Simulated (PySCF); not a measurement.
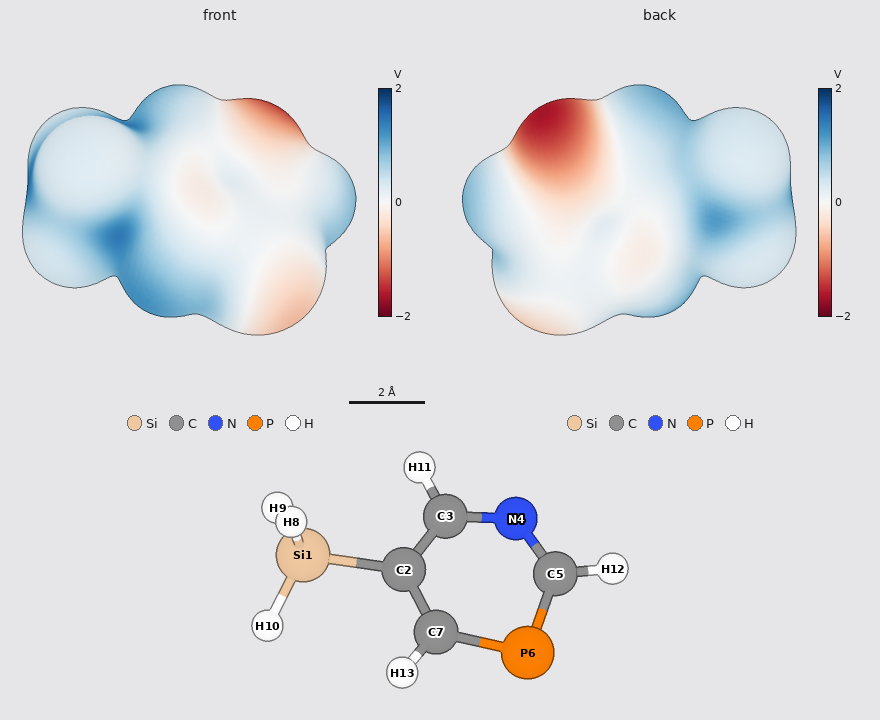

Figure. C4H6NPSi (SMILES [SiH3]c1cncpc1). The electrostatic potential painted on the density surface at 0.002 e/bohr³, seen from the front and from behind; red is negative and blue positive. The bare structure is drawn below in the same view.

Geometry: GFN2-xTB.

Method: PBE0/pcSseg-1, SCF density, gas phase, non-relativistic in PySCF.

```yaml
atoms:
  - { symbol: Si, position_ang: [2.1759, -0.1924, -0.1480] }
  - { symbol: C, position_ang: [0.2952, 0.0070, -0.0781] }
  - { symbol: C, position_ang: [-0.4432, -0.7003, 0.8715] }
  - { symbol: N, position_ang: [-1.7493, -0.6500, 1.0455] }
  - { symbol: C, position_ang: [-2.5212, 0.1095, 0.3087] }
  - { symbol: P, position_ang: [-2.0583, 1.1756, -0.9954] }
  - { symbol: C, position_ang: [-0.3476, 0.8697, -0.9507] }
  - { symbol: H, position_ang: [2.7786, 0.8419, 0.6957] }
  - { symbol: H, position_ang: [2.5177, -1.5273, 0.3408] }
  - { symbol: H, position_ang: [2.6018, -0.0195, -1.5374] }
  - { symbol: H, position_ang: [0.0702, -1.3713, 1.5504] }
  - { symbol: H, position_ang: [-3.5773, 0.0523, 0.5574] }
  - { symbol: H, position_ang: [0.2532, 1.4054, -1.6781] }
```

Question: Which sites attract a positive test charge, and which a negative one?

Answer: A positive charge is drawn to the negative regions and a negative charge to the positive ones. The most negative region (about −1.6 V, or −37 kcal/mol for a unit charge) lies over N4, the most positive (about +1.4 V, or +32 kcal/mol for a unit charge) over Si1. N4 is a likely acceptor of a hydrogen bond.

Question: How polar is the molecule by this calculation?

Answer: Its dipole moment is 1.61 D.

The PBE0/pcSseg-1 NMR shielding run behind this (13 atoms in its input) needed 25 s on one thread of Arm Neoverse V1, with a peak memory of 0.74 GiB. The host was shared with other jobs.
